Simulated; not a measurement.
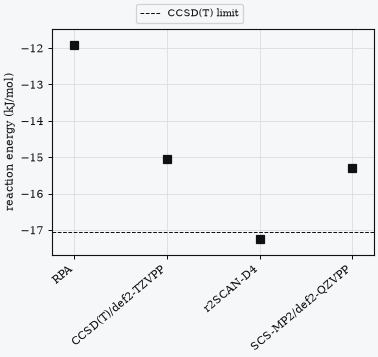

Electronic reaction energy of BSiH₃OBrF (OB(F)[SiH2]Br) + SiH₄O (O[SiH3]) → Si₂H₅OBr (O[SiH2][SiH2]Br) + BH₂OF (OBF) (SMILES in brackets) at several levels (functionals in def2-TZVPP unless a basis is named), isolated molecules at PBE0-D4 triple-zeta geometries, minima by their frequencies, no zero-point or thermal terms. The line is frozen-core CCSD(T) at the basis limit (MP2 extrapolated from triple and quadruple zeta, plus CCSD(T) less MP2 in a smaller set). RPA holds a correlation term that converges slowly with the basis, so part of the distance to the limit is basis error. The distance of CCSD(T)/def2-TZVPP and SCS-MP2/def2-QZVPP to the limit includes basis error.

> What range do the values span, the line included?

From −17.3 kJ/mol (r2SCAN-D4) to −11.9 kJ/mol (RPA).

> Which level comes closest to the line (CCSD(T) limit), and which misses most?

Closest r2SCAN-D4 (−17.3 kJ/mol), against −17.1 kJ/mol; farthest RPA (−11.9 kJ/mol).

Known limits of this run: no scalar relativity up to krypton; outer-core shells are correlated without core-valence functions, which makes the correlated values less sure; one conformer of each flexible molecule.
